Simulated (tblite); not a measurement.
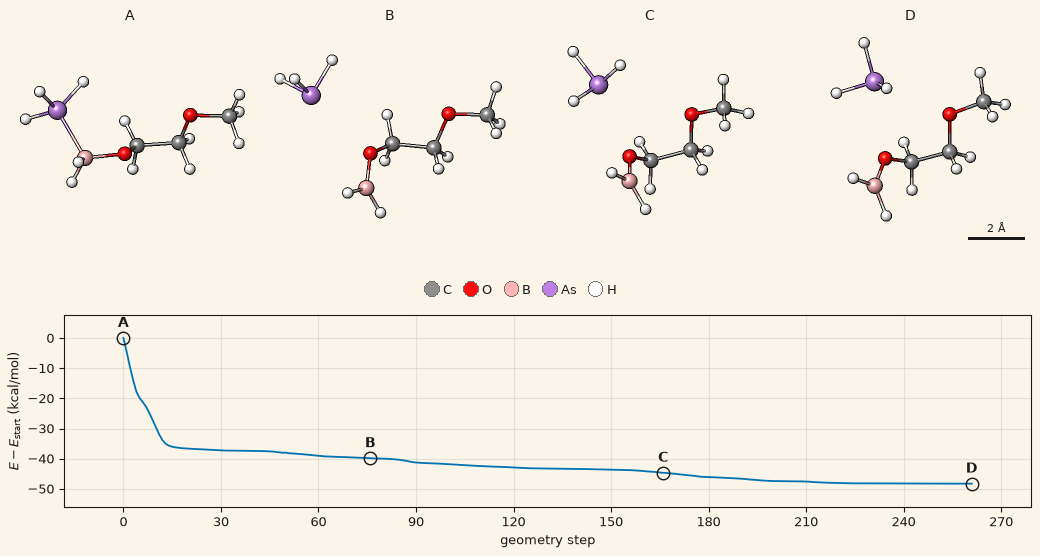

Frames of a relaxation of C3H12AsBO2, marked on the history of the run. The picture is a ball-and-stick view, seen at a tilt.

Theory: GFN2-xTB geometry optimisation, gas phase in tblite 0.8.0. 

> Describe the path.

An H atom moves most after the best rigid fit: 3.70 Å. Largest moves by element: H 3.70 Å, As 1.71 Å, C 1.07 Å, B 1.07 Å, O 1.01 Å. Among the contacts that change: As–B 2.066 → 3.842 Å, B–O 1.458 → 1.322 Å, As–O 2.941 → 2.817 Å, As–H 1.573 → 1.495 Å. Bonds break: As–B (2.07 → 3.84 Å). Bond angles that change, for instance: H–As–H 108.9° → 88.8°, H–As–H 107.4° → 87.8°, H–As–H 107.1° → 89.6°. Among other motions, groups turn about C–O by about 90°. The energy falls by 48.3 kcal/mol in 261 geometry steps. The run took 2.9 s on 1 thread of Intel(R) Xeon(R) Processor @ 2.70GHz (shared host). From step 0 to 76: an H atom moves most (2.09 Å), energy −39.9 kcal/mol. From step 76 to 166: an H atom moves most (1.62 Å), energy −4.85 kcal/mol. From step 166 to 261: an H atom moves most (1.09 Å), energy −3.59 kcal/mol.

```tsv
step	E − E(0), kcal/mol
0	0.00
1	-4.55
2	-9.55
3	-13.99
4	-17.81
5	-19.94
6	-21.29
7	-22.83
8	-24.92
9	-27.22
10	-29.62
23	-36.89
36	-37.39
50	-38.00
63	-39.29
76	-39.87
89	-41.14
102	-41.98
116	-42.72
129	-43.25
142	-43.45
155	-43.78
169	-44.95
182	-46.21
195	-47.11
208	-47.53
221	-48.14
235	-48.21
248	-48.27
261	-48.30
```
